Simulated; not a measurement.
# Band structure of Bi₂Te₃ quintuple layer monolayer

Bi₂Te₃ quintuple layer monolayer; a = 4.354 Å in the plane. These bands were computed with PBE (a plane-wave cutoff of 420 eV and 12 × 12 × 1 k-points). Zero is the top of the valence band.

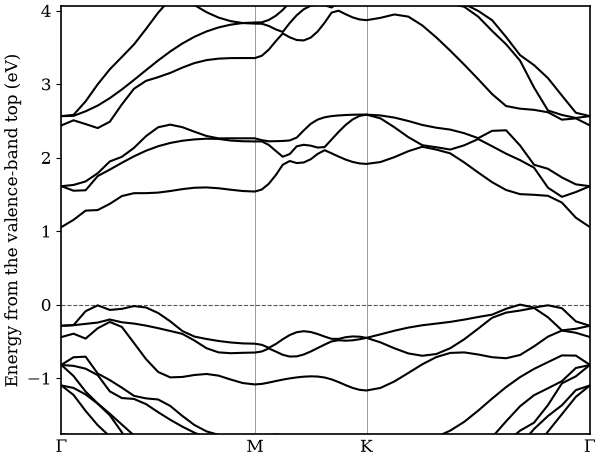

On the lines shown, the highest filled state is between Γ and K (about 31 % of the way from Γ), the lowest empty one at Γ. That makes an indirect gap of 1.05 eV. Vertical transitions start at 1.30 eV, between Γ and M (about 19 % of the way from Γ). Another maximum, between Γ and M (about 19 % of the way from Γ), lies only 10 meV lower. Gaps from PBE tend to fall short of measured ones, often by a third or more. Spin–orbit coupling is left out.

```
point  highest filled (eV)  lowest empty (eV)  difference (eV)
    Γ                −0.29               1.05             1.34
    M                −0.53               1.54             2.07
    K                −0.45               1.91             2.37
```

The run (SCF, bands and DOS, PBE-D3(BJ), Bi2Te3, 5 atoms, k-mesh 12×12×1, cutoff 420 eV) took 20 s on 4 threads of Intel Xeon Platinum 8488C (Sapphire Rapids), shared host.
